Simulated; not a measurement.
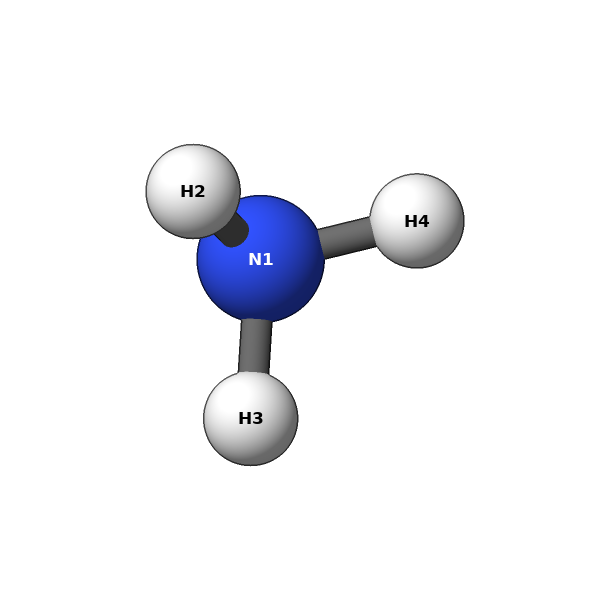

The questions are on Mulliken charges. The computed structure is the end point of a PBE0-D4/def2-TZVP optimisation. Properties computed with RKS PBE0-D4/def2-TZVP.

Give the Mulliken charges atom by atom.

```json
{"atom": "N1", "value (e)": "−0.70"}
{"atom": "H2", "value (e)": "0.23"}
{"atom": "H3", "value (e)": "0.23"}
{"atom": "H4", "value (e)": "0.23"}
```

Mulliken values depend strongly on the basis set and can even reverse the polarity of a bond.

The PBE0-D4/def2-TZVP relaxation behind this (4 atoms in its input) took 0.6 s of wall time on 8 threads of Arm Neoverse V1. The host was shared, and the program was a development build.
